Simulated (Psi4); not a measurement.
## Single-point calculation, with input and output: BHBr

- system: BHBr, multiplicity 2
- method: SCAN/def2-SVP, UKS (Psi4 1.11)

The geometry comes from this level: PBE0-D4/def2-TZVP.

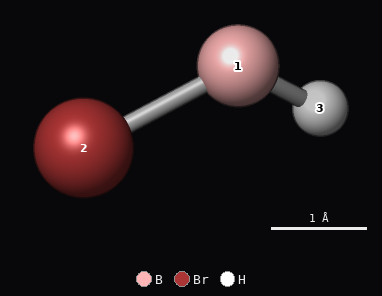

Fig. 1: The input geometry (ball-and-stick view, seen at a tilt; atoms are numbered from 1 in the order of the input). Bond lengths as drawn: B–Br 1.87 Å and B–H 1.19 Å.

Input file (calc.py)
```python
import psi4

psi4.set_memory('1600 MB')
psi4.set_num_threads(1)
psi4.set_output_file('psi4.out', False)

mol = psi4.geometry("""
0 2
B     -0.094500    -0.523000    -0.115700
Br     1.181000     0.563200     0.709800
H     -1.097400    -0.105000    -0.607300
symmetry c1
""")

psi4.set_options({
    'basis': 'def2-SVP',
    'reference': 'uks',
    'puream': True,
    'scf_type': 'pk',
    'dft_radial_points': 15,
    'dft_spherical_points': 26,
    'maxiter': 150,
})

E, wfn = psi4.energy("SCAN", molecule=mol, return_wfn=True)
print('E =', round(E, 9))
```

Machine: 1 thread of Intel Xeon (Granite Rapids), 128 GiB of memory available, shared host.

Run as:
```bash
python calc.py
```

The program's output
```
Psi4 1.11 release

   => Loading Basis Set <=

    Name: DEF2-SVP
    Role: ORBITAL
    Keyword: BASIS

         ---------------------------------------------------------
                                   SCF
                              UKS Reference
                        1 Threads,   1525 MiB Core
         ---------------------------------------------------------

  ==> Geometry <==

    Molecular point group: c1
    Full point group: Cs

    Geometry (in Angstrom), charge = 0, multiplicity = 2:

       Center              X                  Y                   Z               Mass
    ------------   -----------------  -----------------  -----------------  -----------------
         B           -1.302180123604    -0.952886260742     0.000000000000    11.009305360000
         BR           0.212538433021     0.139729240803    -0.000000000000    78.918337600000
         H           -2.418159023378    -0.532417397139    -0.000000000000     1.007825032230

  Running in c1 symmetry.

  Rotational constants: A =     19.86685  B =      0.43113  C =      0.42198 [cm^-1]
  Rotational constants: A = 595593.16771  B =  12925.05645  C =  12650.52551 [MHz]
  Nuclear repulsion =   58.623728353523035

  Charge       = 0
  Multiplicity = 2
  Electrons    = 41
  Nalpha       = 21
  Nbeta        = 20

  ==> Algorithm <==

  SCF Algorithm Type is PK.
  DIIS enabled.
  MOM disabled.
  Fractional occupation disabled.
  Guess Type is SAD.
  Energy threshold   = 1.00e-06
  Density threshold  = 1.00e-06
  Integral threshold = 1.00e-12

  ==> Primary Basis <==

  Basis Set: DEF2-SVP
    Blend: DEF2-SVP
    Number of shells: 21
    Number of basis functions: 51
    Number of Cartesian functions: 55
    Spherical Harmonics?: true
    Max angular momentum: 2

  ==> DFT Potential <==

   => LibXC <=

    Version 7.1.2

   => Composite Functional: SCAN <=

    Deriv               =              1
    GGA                 =           TRUE
    Meta                =           TRUE

    Exchange Hybrid     =          FALSE
    MP2 Hybrid          =          FALSE

   => Exchange Functionals <=

    1.0000   XC_MGGA_X_SCAN

   => Correlation Functionals <=

    1.0000   XC_MGGA_C_SCAN

   => LibXC Density Thresholds  <==

    XC_MGGA_C_SCAN:  1.00E-15
    XC_MGGA_X_SCAN:  1.00E-15

   => Molecular Quadrature <=

    Radial Scheme          =       TREUTLER
    Pruning Scheme         =           NONE
    Nuclear Scheme         =       TREUTLER

    Blocking Scheme        =         OCTREE
    BS radius alpha        =              1
    Pruning alpha          =              1
    Radial Points          =             15
    Spherical Points       =             26
    Total Points           =           1136
    Total Blocks           =             20
    Max Points             =            109
    Max Functions          =             51
    Weights Tolerance      =       1.00E-15

  ==> Integral Setup <==

  Using in-core PK algorithm.
   Calculation information:
      Number of atoms:                   3
      Number of AO shells:              21
      Number of primitives:             47
      Number of atomic orbitals:        55
      Number of basis functions:        51

      Integral cutoff                 1.00e-12
      Number of threads:                 1

  Performing in-core PK
  Using 1759602 doubles for integral storage.
  We computed 26040 shell quartets total.
  Whereas there are 26796 unique shell quartets.

  ==> DiskJK: Disk-Based J/K Matrices <==

    J tasked:                  Yes
    K tasked:                   No
    wK tasked:                  No
    Memory [MiB]:             1140
    Schwarz Cutoff:          1E-12

  Cached 100.0% of DFT collocation blocks in 0.004 [GiB].

  Minimum eigenvalue in the overlap matrix is 1.5908343906E-02.
  Reciprocal condition number of the overlap matrix is 4.3766643009E-03.
    Using symmetric orthogonalization.

  ==> Pre-Iterations <==

  SCF Guess: Superposition of Atomic Densities via on-the-fly atomic UHF (no occupation information).

   -------------------------
    Irrep   Nso     Nmo
   -------------------------
     A         51      51
   -------------------------
    Total      51      51
   -------------------------

  ==> Iterations <==

                        Total Energy        Delta E     RMS |[F,P]|

   @UKS iter SAD: -2598.83301676220935   -2.59883e+03   0.00000e+00
   @UKS iter   1: -2600.20902968518294   -1.37601e+00   2.62831e-02 ADIIS/DIIS
   @UKS iter   2: -2600.27936751309380   -7.03378e-02   2.41450e-02 ADIIS/DIIS
   @UKS iter   3: -2600.49024221091258   -2.10875e-01   1.97991e-03 ADIIS/DIIS
   @UKS iter   4: -2600.49440022779527   -4.15802e-03   6.01300e-04 ADIIS/DIIS
   @UKS iter   5: -2600.49469295421568   -2.92726e-04   4.97146e-04 ADIIS/DIIS
   @UKS iter   6: -2600.49514091604851   -4.47962e-04   6.81046e-05 DIIS
   @UKS iter   7: -2600.49514756554390   -6.64950e-06   1.72539e-05 DIIS
   @UKS iter   8: -2600.49514839725725   -8.31713e-07   8.51035e-06 DIIS
   @UKS iter   9: -2600.49514861464968   -2.17392e-07   4.24999e-06 DIIS
   @UKS iter  10: -2600.49514867441212   -5.97624e-08   2.57001e-06 DIIS
   @UKS iter  11: -2600.49514869907034   -2.46582e-08   7.27629e-07 DIIS
  Energy and wave function converged.

  ==> Post-Iterations <==

   Electrons on quadrature grid:
      Nalpha   =   20.9919330117 ; deviation = -8.067e-03
      Nbeta    =   19.9893574609 ; deviation = -1.064e-02
      Ntotal   =   40.9812904727 ; deviation = -1.871e-02

   @Spin Contamination Metric:   4.966391602E-03
   @S^2 Expected:                7.500000000E-01
   @S^2 Observed:                7.549663916E-01
   @S   Expected:                5.000000000E-01
   @S   Observed:                5.000000000E-01

    Orbital Energies [Eh]
    ---------------------

    Alpha Occupied:

       1A   -483.382532     2A    -62.039318     3A    -55.734528
       4A    -55.733022     5A    -55.732138     6A     -8.637671
       7A     -6.704807     8A     -6.495177     9A     -6.489962
      10A     -6.487348    11A     -2.637217    12A     -2.633166
      13A     -2.631193    14A     -2.627890    15A     -2.627873
      16A     -0.763762    17A     -0.473812    18A     -0.376033
      19A     -0.320757    20A     -0.318202    21A     -0.195220

    Alpha Virtual:

      22A     -0.107621    23A      0.054887    24A      0.141579
      25A      0.157487    26A      0.226988    27A      0.271018
      28A      0.305225    29A      0.395074    30A      0.439799
      31A      0.448653    32A      0.467104    33A      0.489989
      34A      0.614273    35A      0.632298    36A      0.669018
      37A      0.680736    38A      0.928600    39A      0.934164
      40A      1.056657    41A      1.204071    42A      1.317509
      43A      1.405646    44A      1.782082    45A      1.867137
      46A      2.510525    47A      3.332938    48A      3.341393
      49A      3.406045    50A      3.444524    51A      3.564677

    Beta Occupied:

       1A   -483.382291     2A    -62.039050     3A    -55.734217
       4A    -55.732975     5A    -55.731512     6A     -8.636717
       7A     -6.691666     8A     -6.494243     9A     -6.489840
      10A     -6.485669    11A     -2.636632    12A     -2.633072
      13A     -2.630131    14A     -2.627245    15A     -2.626923
      16A     -0.759403    17A     -0.455976    18A     -0.367594
      19A     -0.318936    20A     -0.298559

    Beta Virtual:

      21A     -0.077169    22A     -0.072941    23A      0.072677
      24A      0.167852    25A      0.172730    26A      0.258690
      27A      0.336271    28A      0.351650    29A      0.402060
      30A      0.449792    31A      0.454070    32A      0.469304
      33A      0.506877    34A      0.627177    35A      0.629174
      36A      0.687090    37A      0.711569    38A      0.951005
      39A      0.999753    40A      1.114904    41A      1.235334
      42A      1.347785    43A      1.474210    44A      1.796115
      45A      1.899064    46A      2.532814    47A      3.327715
      48A      3.330107    49A      3.406758    50A      3.438573
      51A      3.560600

    Final Occupation by Irrep:
              A
    DOCC [    20 ]
    SOCC [     1 ]
    NA   [    21 ]
    NB   [    20 ]

  @UKS Final Energy: -2600.49514869907034

   => Energetics <=

    Nuclear Repulsion Energy =             58.6237283535230347
    One-Electron Energy =               -3730.9232485936272496
    Two-Electron Energy =                1168.8062530012377920
    DFT Exchange-Correlation Energy =     -97.0018814602037196
    Empirical Dispersion Energy =           0.0000000000000000
    VV10 Nonlocal Energy =                  0.0000000000000000
    Total Energy =                      -2600.4951486990703415

  UHF NO Occupations:
  HONO-2 :   19  A 1.9991034
  HONO-1 :   20  A 1.9989201
  HONO-0 :   21  A 1.0000000
  LUNO+0 :   22  A 0.0010799
  LUNO+1 :   23  A 0.0008966
  LUNO+2 :   24  A 0.0003755
  LUNO+3 :   25  A 0.0001051

Computation Completed

Properties will be evaluated at   0.000000,   0.000000,   0.000000 [a0]

Properties computed using the SCF density matrix

 Multipole Moments:

 ------------------------------------------------------------------------------------
     Multipole            Electronic (a.u.)      Nuclear  (a.u.)        Total (a.u.)
 ------------------------------------------------------------------------------------

 L = 1.  Multiply by 2.5417464519 to convert [e a0] to [Debye]
 Dipole X            :          2.7452565           -2.8160972           -0.0708407
 Dipole Y            :          0.9369551           -0.7678435            0.1691117
 Dipole Z            :          0.0000000           -0.0000000            0.0000000
 Magnitude           :                                                    0.1833498

 ------------------------------------------------------------------------------------

	total time  =          1 seconds =       0.02 minutes
```

Standard output
```
E = -2600.495148699
```

Key numbers

| quantity | value |
| --- | --- |
| outcome | converged |
| total energy | −2600.495149 hartree |
| basis functions | 51 |
| ⟨S²⟩ | 0.755 |
| dipole moment | 0.47 D |
| wall time | 1.9 s |
| peak memory | 0.22 GiB |

Remarks

These settings are looser than, or depart from, a standard set-up, so the numbers are not reference values for this system.
